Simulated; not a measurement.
# Relaxation around Co on the B site in BN

Co on the B site in BN, a crystal with space group F4̄3m: neutral, in a supercell of 64 atoms whose total spin moment was set to 2 μB. The atoms were relaxed with PBE.

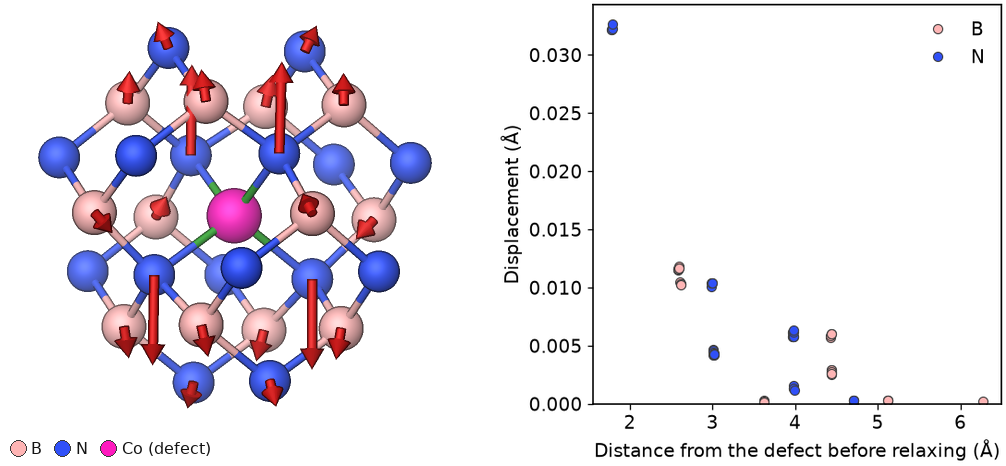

Left: the surroundings of the defect before relaxing, with arrows 46 times as long as the displacements. Right: how far each other atom moves.

The nearest neighbours of the Co atom are four N. Their distance from it grows from 1.79 to 1.80 Å on average. Most of their motion is sideways. The largest displacement of another atom is 0.03 Å; beyond 3.6 Å, half the shortest distance between a defect and its periodic image, no atom moves by more than 0.01 Å.

Run time: 28 s on 4 threads of Arm Neoverse V1, shared host (relaxation of atoms, from a saved state, PBE, spin-polarised, CoB31N32, 64 atoms, k-mesh 1×1×1, cutoff 420 eV). The earlier runs whose files it reads are not counted.
